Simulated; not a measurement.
# 1T-CdCl₂ 4 layers: how its atoms lie

1T-CdCl₂ 4 layers; a = 3.853 Å in the plane. This is the relaxed structure, by PBE with D3(BJ) dispersion.

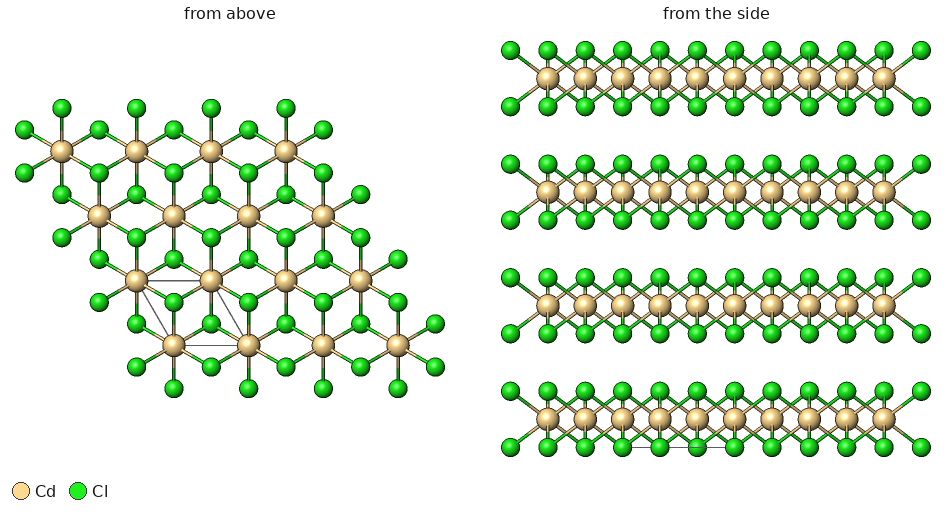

Four layers lie on one another. The gap between them, from the highest nuclei of one to the lowest of the next, measures 2.97 Å, and no bonds cross it. The closest atoms on its two sides are 3.71 Å apart. Around each Cd lie six Cl, at the corners of an octahedron, 2.65–2.66 Å away. Seen from above, the upper and lower neighbours of Cd show at different places, turned by about 60°, which tells the octahedron from a prism.

The run (cell relaxation, PBE-D3(BJ), CdCl2, 12 atoms, k-mesh 12×12×1, cutoff 420 eV) took 12 min on 4 threads of Intel Xeon at 2.50GHz (Skylake/Cascade Lake), shared host.
